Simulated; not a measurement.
## Mo/GaN/TaN: conductance against the thickness of the layer

Aim: the conductance of Mo/GaN/TaN junctions as the barrier thickens. The lower electrode is Mo bcc(001), the upper one TaN rock salt(001); the barrier is GaN zinc blende(001) (Ga and Ga faces). In the first transport cell, after relaxation, the nearest pair of electrode and barrier is Mo–Ga at 2.81 Å, at a slant, at the lower face and Ta–Ga at 2.73 Å, at a slant, at the upper one. All share a net of side 3.217 Å, which strains the lower electrode by +2.1 %, the upper one by +2.9 % and the barrier by +0.0 %, against typed lattice constants near PBE's. The first steps treat the bulk electrodes alone.

Calculated with an electronic-structure code; PBE DFT, plane waves, PAW files, in the first sound run; inputs show where later runs differ.

### Step 1. The starting structure

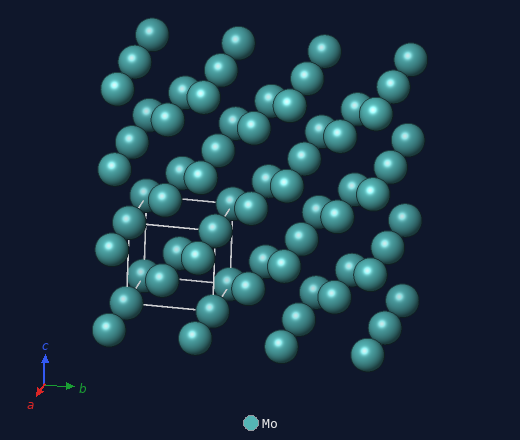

Start, viewed slightly off an axis; molybdenum teal. 2×3×3 cells are drawn. Some periodic images of atoms are drawn too.

### Step 2. Layer spacing of the electrode, 2 atoms, electrode Mo bcc(001)

The electrode is held to the junction's net and relaxed along the normal; its spacing is used for the ideal lead layers.

Input file input.yaml:

```yaml
crystal:
  lattice:
    - [3.217, 0.0, 0.0]
    - [0.0, 3.217, 0.0]
    - [0.0, 0.0, 3.1031]
  atoms:
    - { symbol: Mo, position: [0.0, 0.0, 0.0] }
    - { symbol: Mo, position: [0.5, 0.5, 0.5] }
kpoints:
  mp_grid: { grid: [10, 10, 10] }
scf:
  occupations: { method: fermi_dirac, width: 0.1 }
  max_iter: 150
hamiltonian:
  xc: pbe
relax:
  f_tol: 0.01
  max_steps: 40
  cell: { fix: [a, b, angles] }
```

Command:

```bash
dft run input.yaml --threads 8 --pin off --max-ram 24576MiB --backend cpu --events-out ev --progress --plain --runs-dir out
```

Numbers of over 12 decimals in the logs are rounded to 6 here.

Output:

```text
Engine: dft, aarch64-unknown-linux-gnu
Pseudopotentials: kind: paw
Pseudopotential: Mo, paw, valence charge 14, recommended cutoff 420 eV (normal), Mo.paw
Functional definition: PBE
  parameter kappa = 0.804
  parameter beta = 0.066725
  exchange = pbe_x(kappa = kappa, mu = beta*pi^2/3)
  correlation = pbe_c(beta = beta)
Crystal: 2 atoms, lattice volume = 32.114 Å³
Basis set: ecut = 420 eV, 619 PW (Γ), exchange–correlation on 48×48×48 points (8 copies of the dense FFT grid, shifted against one another)
Bands: 18, of which v1, the nominal top of the filled ones, is band 14 counted from 1 (13 counted from 0)
Symmetry: 32 space group operations
Space group: I4/mmm (ITA 139), of the structure as read, at distance tolerance 3.2e-5 Å
k-points: 126 of 1000
Non-local potential: Mo, projectors of the file, l = 0: 3, l = 1: 2, l = 2: 2, l = 3: 1
PAW form: soft (Blöchl's): semilocal exchange-correlation on the pseudo side does not see the compensation charge
PAW one-centre angular grid: Mo, 590 points (default); XC on 64 Gauss nodes
Initial density: superposition of atomic densities (neutral atoms: chi_scale 0, normalization atom), corrected by the library's trained network
Initial wavefunctions: pseudopotential atomic-orbital guess
Functional: x = pbe(κ = 0.804, μ = 0.219515), c = pbe(β = 0.066725)
SCF iter   1: F=—  HF=-9912.034459 eV  |F-HF|=—  |Δ(HF+E_count)|=         —  Δρ=2.22e-3  dr2=7.68e-4  ethr=1.77e-3  ⟨swp⟩=5.1  Hψ=22745  notcnv=0
automatic band count: the SCF goes on with 22 bands, as 18 were too few: the levels above may hold too much charge
preconditioner: auto → none  [metal: Δε(μ)=0.029 eV  Ē_g=7.986 eV  σ=0.100 eV  W_gap=0.07  n_scr=6 (ndim 8)  ℏωp=22.7 eV  f_vac=0.000  D(μ)=1.29/eV (n_scr^D=6)  sad-step TF]
SCF iter   2: F=—  HF=-9912.034274 eV  |F-HF|=—  |Δ(HF+E_count)|=   1.85e-4  Δρ=1.38e-3  dr2=3.10e-4  ethr=2.74e-6  ⟨swp⟩=2.1  Hψ=4696  notcnv=0
SCF iter   3: F=—  HF=-9912.034302 eV  |F-HF|=—  |Δ(HF+E_count)|=   2.83e-5  Δρ=3.09e-4  dr2=1.57e-5  ethr=1.11e-6  ⟨swp⟩=1.8  Hψ=4148  notcnv=0
SCF iter   4: F=—  HF=-9912.034294 eV  |F-HF|=—  |Δ(HF+E_count)|=   8.25e-6  Δρ=1.11e-4  dr2=8.79e-7  ethr=5.60e-8  ⟨swp⟩=2.8  Hψ=4560  notcnv=0
iter 5 did not close the SCF: its close was put off for the readings that it lacked (scf_convergence_deferred on its scf_iter line)
SCF iter   5: F=-9912.034295 eV  HF=-9912.034295 eV  |F-HF|=6.98e-9  |Δ(HF+E_count)|=   6.51e-7  Δρ=1.06e-5  dr2=1.52e-8  ethr=3.14e-9  ⟨swp⟩=2.0  Hψ=4417  notcnv=0
SCF iter   6: F=-9912.034295 eV  HF=-9912.034295 eV  |F-HF|=8.57e-10  |Δ(HF+E_count)|=   9.61e-9  Δρ=2.76e-6  dr2=1.14e-9  ethr=5.44e-11  ⟨swp⟩=1.5  Hψ=7905  notcnv=0
SCF 1 converged in 6 iterations: F = -9912.034295 eV  dr2 = 1.14e-9
  greatest PAW one-centre occupation: 0.998 electrons in one spin orbital (limit 2), on the Mo atom at site 1 (counted from 0), in its partial waves of l = 0
relax step   1: F+E_penalty+E_count = -9912.03429482 eV  Δ(F+E_penalty+E_count) = +0.000e0 eV  max|allowed force component| = 1.657e-29 eV/Å  Δτ_max = 0.0000 Å  P = -4.154 GPa  Ω = 32.114 Å³  fix = [a, b, alpha, beta, gamma]  reactions: a -7.703, b -7.703 GPa  (6 SCF iters, dr2 threshold 1.00e-7 eV, accepted)
Crystal: 2 atoms, lattice volume = 32.843 Å³
Bands: 22, of which v1, the nominal top of the filled ones, is band 14 counted from 1 (13 counted from 0)
Initial density: handed on by an earlier stage of this run
Initial wavefunctions: those handed on with the density
iter 1 solved again at ethr=2.50e-6 eV; its pass at ethr=3.10e-3 eV (dr2=7.01e-4 eV) is discarded
SCF iter   1: F=—  HF=-9912.024407 eV  |F-HF|=—  |Δ(HF+E_count)|=         —  Δρ=2.65e-3  dr2=6.99e-4  ethr=2.50e-6  ⟨swp⟩=2.1  Hψ=16402  notcnv=0
preconditioner: auto → none  [metal: Δε(μ)=0.015 eV  Ē_g=7.787 eV  σ=0.100 eV  W_gap=0.04  n_scr=6 (ndim 8)  ℏωp=22.4 eV  f_vac=0.000  D(μ)=1.30/eV (n_scr^D=6)]
SCF iter   2: F=—  HF=-9912.024524 eV  |F-HF|=—  |Δ(HF+E_count)|=   1.17e-4  Δρ=1.31e-3  dr2=1.73e-4  ethr=2.50e-6  ⟨swp⟩=1.0  Hψ=2772  notcnv=0
SCF iter   3: F=—  HF=-9912.024577 eV  |F-HF|=—  |Δ(HF+E_count)|=   5.26e-5  Δρ=5.14e-5  dr2=3.49e-7  ethr=6.18e-7  ⟨swp⟩=1.0  Hψ=2772  notcnv=0
iter 4 did not close the SCF: its close was put off for the readings that it lacked (scf_convergence_deferred on its scf_iter line)
SCF iter   4: F=-9912.024577 eV  HF=-9912.024577 eV  |F-HF|=4.50e-9  |Δ(HF+E_count)|=   1.06e-7  Δρ=1.34e-5  dr2=1.27e-8  ethr=1.24e-9  ⟨swp⟩=2.3  Hψ=4441  notcnv=0
iter 5 did not close the SCF: its close was put off for the readings that it lacked (scf_convergence_deferred on its scf_iter line)
SCF iter   5: F=-9912.024577 eV  HF=-9912.024577 eV  |F-HF|=3.33e-10  |Δ(HF+E_count)|=   5.36e-9  Δρ=1.70e-6  dr2=4.34e-10  ethr=4.52e-11  ⟨swp⟩=2.6  Hψ=4623  notcnv=0
SCF iter   6: F=-9912.024577 eV  HF=-9912.024577 eV  |F-HF|=3.82e-11  |Δ(HF+E_count)|=  1.64e-10  Δρ=3.92e-7  dr2=5.21e-11  ethr=1.55e-12  ⟨swp⟩=1.0  Hψ=7828  notcnv=0
SCF 2 converged in 6 iterations: F = -9912.024577 eV  dr2 = 5.21e-11
relax step   2: F+E_penalty+E_count = -9912.02457680 eV  Δ(F+E_penalty+E_count) = +9.718e-3 eV  max|allowed force component| = 3.353e-29 eV/Å  Δτ_max = 0.0000 Å  P = -9.425 GPa  Ω = 32.843 Å³  energy of the carried Pulay correction = -2.019e-4 eV  fix = [a, b, alpha, beta, gamma]  (6 SCF iters, dr2 threshold 2.00e-7 eV, rejected (line search))
Crystal: 2 atoms, lattice volume = 32.332 Å³
iter 1 solved again at ethr=1.25e-6 eV; its pass at ethr=3.10e-3 eV (dr2=3.49e-4 eV) is discarded
SCF iter   1: F=—  HF=-9912.036046 eV  |F-HF|=—  |Δ(HF+E_count)|=         —  Δρ=1.85e-3  dr2=3.30e-4  ethr=1.25e-6  ⟨swp⟩=2.3  Hψ=16135  notcnv=0
preconditioner: auto → none  [metal: Δε(μ)=0.021 eV  Ē_g=7.924 eV  σ=0.100 eV  W_gap=0.05  n_scr=6 (ndim 8)  ℏωp=22.6 eV  f_vac=0.000  D(μ)=1.29/eV (n_scr^D=6)]
SCF iter   2: F=—  HF=-9912.036102 eV  |F-HF|=—  |Δ(HF+E_count)|=   5.63e-5  Δρ=9.15e-4  dr2=8.20e-5  ethr=1.18e-6  ⟨swp⟩=1.0  Hψ=2772  notcnv=0
SCF iter   3: F=—  HF=-9912.036127 eV  |F-HF|=—  |Δ(HF+E_count)|=   2.52e-5  Δρ=3.41e-5  dr2=1.53e-7  ethr=2.93e-7  ⟨swp⟩=1.0  Hψ=2772  notcnv=0
SCF iter   4: F=—  HF=-9912.036127 eV  |F-HF|=—  |Δ(HF+E_count)|=   8.91e-8  Δρ=9.83e-6  dr2=6.50e-9  ethr=5.46e-10  ⟨swp⟩=2.5  Hψ=4544  notcnv=0
SCF iter   5: F=—  HF=-9912.036127 eV  |F-HF|=—  |Δ(HF+E_count)|=   2.66e-9  Δρ=1.53e-6  dr2=2.96e-10  ethr=2.32e-11  ⟨swp⟩=2.6  Hψ=4724  notcnv=0
SCF iter   6: F=-9912.036127 eV  HF=-9912.036127 eV  |F-HF|=1.46e-11  |Δ(HF+E_count)|=  1.24e-10  Δρ=2.33e-7  dr2=1.85e-11  ethr=1.00e-12  ⟨swp⟩=5.4  Hψ=10427  notcnv=0
SCF 3 converged in 6 iterations: F = -9912.036127 eV  dr2 = 1.85e-11
relax step   3: F+E_penalty+E_count = -9912.03612726 eV  Δ(F+E_penalty+E_count) = -1.832e-3 eV  max|allowed force component| = 2.031e-29 eV/Å  Δτ_max = 0.0000 Å  P = -5.812 GPa  Ω = 32.332 Å³  energy of the carried Pulay correction = -6.085e-5 eV  fix = [a, b, alpha, beta, gamma]  reactions: a -8.648, b -8.648 GPa  (6 SCF iters, accepted)
[...]
relax step   4: F+E_penalty+E_count = -9912.03613456 eV  Δ(F+E_penalty+E_count) = -7.296e-6 eV  max|allowed force component| = 7.396e-31 eV/Å  Δτ_max = 0.0000 Å  P = -5.738 GPa  Ω = 32.322 Å³  energy of the carried Pulay correction = -5.807e-5 eV  fix = [a, b, alpha, beta, gamma]  reactions: a -8.605, b -8.605 GPa  (6 SCF iters, dr2 threshold 5.02e-8 eV, accepted)
Initial wavefunctions: pseudopotential atomic-orbital guess (no wavefunctions were taken with the density)
iter 1 solved again at ethr=1.91e-8 eV; its pass at ethr=3.10e-3 eV (dr2=5.35e-6 eV) is discarded
SCF iter   1: F=—  HF=-9912.036181 eV  |F-HF|=—  |Δ(HF+E_count)|=         —  Δρ=1.19e-4  dr2=1.08e-7  ethr=1.91e-8  ⟨swp⟩=3.0  Hψ=19499  notcnv=0
SCF iter   2: F=—  HF=-9912.036187 eV  |F-HF|=—  |Δ(HF+E_count)|=   6.13e-6  Δρ=5.95e-5  dr2=2.60e-8  ethr=3.85e-10  ⟨swp⟩=1.1  Hψ=2792  notcnv=0
SCF iter   3: F=—  HF=-9912.036189 eV  |F-HF|=—  |Δ(HF+E_count)|=   2.04e-6  Δρ=1.16e-6  dr2=1.12e-10  ethr=9.27e-11  ⟨swp⟩=1.0  Hψ=2772  notcnv=0
iter 4 did not close the SCF: its close was put off for the readings that it lacked (scf_convergence_deferred on its scf_iter line)
SCF iter   4: F=-9912.036189 eV  HF=-9912.036189 eV  |F-HF|=7.28e-12  |Δ(HF+E_count)|=  5.77e-10  Δρ=2.05e-7  dr2=3.06e-12  ethr=1.00e-12  ⟨swp⟩=2.6  Hψ=4107  notcnv=0
iter 5 did not close the SCF: its close was put off for the readings that it lacked (scf_convergence_deferred on its scf_iter line)
SCF iter   5: F=-9912.036189 eV  HF=-9912.036189 eV  |F-HF|=1.82e-12  |Δ(HF+E_count)|=  5.46e-12  Δρ=2.08e-8  dr2=6.29e-14  ethr=1.00e-12  ⟨swp⟩=1.0  Hψ=2772  notcnv=0
iter 6 did not close the SCF: its close was put off for the readings that it lacked (scf_convergence_deferred on its scf_iter line)
SCF iter   6: F=-9912.036189 eV  HF=-9912.036189 eV  |F-HF|=1.82e-12  |Δ(HF+E_count)|=  3.64e-12  Δρ=2.92e-9  dr2=1.19e-15  ethr=1.00e-12  ⟨swp⟩=1.0  Hψ=2772  notcnv=0
iter 7 did not close the SCF: its close was put off for the readings that it lacked (scf_convergence_deferred on its scf_iter line)
SCF iter   7: F=-9912.036189 eV  HF=-9912.036189 eV  |F-HF|=1.82e-12  |Δ(HF+E_count)|=    0.00e0  Δρ=8.29e-10  dr2=1.55e-16  ethr=1.00e-12  ⟨swp⟩=1.0  Hψ=2772  notcnv=0
SCF iter   8: F=-9912.036189 eV  HF=-9912.036189 eV  |F-HF|=1.82e-12  |Δ(HF+E_count)|=  1.82e-12  Δρ=3.43e-10  dr2=2.45e-17  ethr=1.00e-12  ⟨swp⟩=1.2  Hψ=6076  notcnv=0
SCF 5 converged in 8 iterations: F = -9912.036189 eV  dr2 = 2.45e-17
relax step   5: F+E_penalty+E_count = -9912.03618945 eV  Δ(F+E_penalty+E_count) = -5.489e-5 eV  max|allowed force component| = 3.944e-30 eV/Å  Δτ_max = 0.0000 Å  P = -5.739 GPa  Ω = 32.322 Å³  fix = [a, b, alpha, beta, gamma]  reactions: a -8.606, b -8.606 GPa  stress off target by 3.87e-3 GPa on what of the cell is left free  SCF on the basis re-selected at this cell (its energy is not comparable with the rows above)  (8 SCF iters)
basis re-selected at this cell: Δ(F+E_penalty+E_count) = -5.489e-5 eV, ΔP = -0.001 GPa vs the last step (what re-selecting the basis moved, of the pressure what is left beyond the Pulay correction that the steps carried, after the strain that the cell walked since its last selection, with what the two solves' SCF thresholds leave and, on support functions, any second-order correction that the steps lacked; it is no m [...]
SCF converged after 8 iterations
Free energy (F): -9912.036189 eV
Harris-Foulkes:  -9912.036189 eV  (|F-HF|=1.82e-12)
Internal energy: -9911.992996 eV  (E = F + TS)
E sigma→0 (E₀):  -9912.014593 eV
Entropy (-TS):   -0.043193 eV (-21.597 meV/atom)
Fermi energy:    20.316267 eV
--- Per-component energies (eV) ---
  E_band       = -131.138236
  E_kinetic    = 879.296720
  E_local      = -1615.922453  (includes V_loc(G=0)·N_el)
  E_nonlocal   = 284.914908
  E_hartree    = 532.524619
  E_xc         = -366.280857
  E_vxc        = -457.073020  (∫ρ·V_xc dr)
  E_paw        = -6402.175406  (= ΣΔE_a)
  E_vpaw       = -287.403712  (= ΣTr[D̂ρ^β])
  E_aug_tail   = 0.000083  (compensation charges beyond the density's cutoff)
  E_ewald      = -3224.350610
  E_smearing   = -0.043193  (= −TS)
  E_closure    = 0.000000  (closes the sum)
  Σ components = -9912.036189   (vs F -9912.036189, Δ=0.00e0)
--- Forces (eV/Å), atoms counted from 1 ---
  atom   1  Mo     0.00000000     0.00000000     0.00000000
  atom   2  Mo    -0.00000000    -0.00000000    -0.00000000
  max |Σ_I F_I| component: 3.25e-30 eV/Å
--- Stress (GPa, compression-positive) ---
       -8.606231      -0.000000      -0.000000
       -0.000000      -8.606231      -0.000000
       -0.000000      -0.000000      -0.003874
  P = ⅓ Tr σ = -5.7388 GPa (-57.388 kbar)
--- Relaxed structure (4 steps of the walk, 3 accepted, 1 SCFs on fresh bases) ---
  F+E_penalty+E_count = -9912.03618945 eV   max|allowed force component| = 3.944e-30 eV/Å   (the final SCF, on the basis selected at the relaxed cell)
  cell:  # Å, volume = 32.3223 Å³
    - [3.217, 0, 0]
    - [0, 3.217, 0.0]
    - [0, 0.0, 3.123204]
  atoms:
    - { symbol: Mo, position: [0.0, 0.0, 0.0] }
    - { symbol: Mo, position: [0.5, 0.5, 0.5] }
```

Wall time 3 s (8 threads of Arm Neoverse V1, shared host); peak memory 0.41 GiB; 20 s of CPU time.

The steps of the relaxation:

| step | energy less that of the first step (eV) | largest force component (eV/Å) | pressure (GPa) | volume (Å³) |
| --- | --- | --- | --- | --- |
| 1 | 0.0000 | 0.0000 | -4.15 | 32.11 |
| 2 | 0.0097 | 0.0000 | -9.42 | 32.84 |
| 3 | -0.0018 | 0.0000 | -5.81 | 32.33 |
| 4 | -0.0018 | 0.0000 | -5.74 | 32.32 |
| 5* | -0.0019 | 0.0000 | -5.74 | 32.32 |

Relaxation steps marked * repeat the geometry before them on a plane-wave basis chosen anew for their cell, so energy and pressure can jump there. Relaxation step 2 was tried and not accepted.

The run keeps the 32 symmetry operations that it works with, so distortions that break them were not tested.

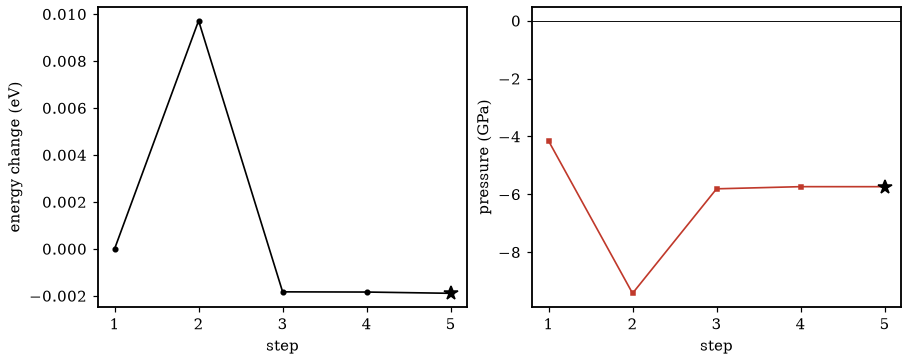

Energy and pressure along the relaxation. Stars mark steps on a basis chosen anew.

| conventional cell, symmetrised | before | after | change |
| --- | --- | --- | --- |
| a (Å) | 3.217 | 3.217 | +0.0 % |
| b (Å) | 3.217 | 3.217 | +0.0 % |
| c (Å) | 3.103 | 3.123 | +0.6 % |
| volume (Å³/atom) | 16.06 | 16.16 | +0.6 % |

Final coordinates:

```xyz
2
Lattice="3.2170 0.0000 0.0000 0.0000 3.2170 0.0000 0.0000 0.0000 3.1232" Properties=species:S:1:pos:R:3 pbc="T T T"
Mo    0.0000    0.0000    0.0000
Mo    1.6085    1.6085    1.5616
```

Numbers from this step:

| Property | Result |
| --- | --- |
| free energy | -9912.0362 eV |
| Fermi energy | 20.32 eV |
| pressure | -5.739 GPa |

The cell grew by 0.6 % in volume.

(Continued in part 2 of 10.)

[Logs are printed without paths, hosts, clocks, repeated set-up lines and the standing remarks that a program may print on its own settings, such as how far it seeks lower states.]

[Hosts, paths, dates, database ids (printed as entryN), source tags and the programs' standing remarks are cut or masked in the printed files.]
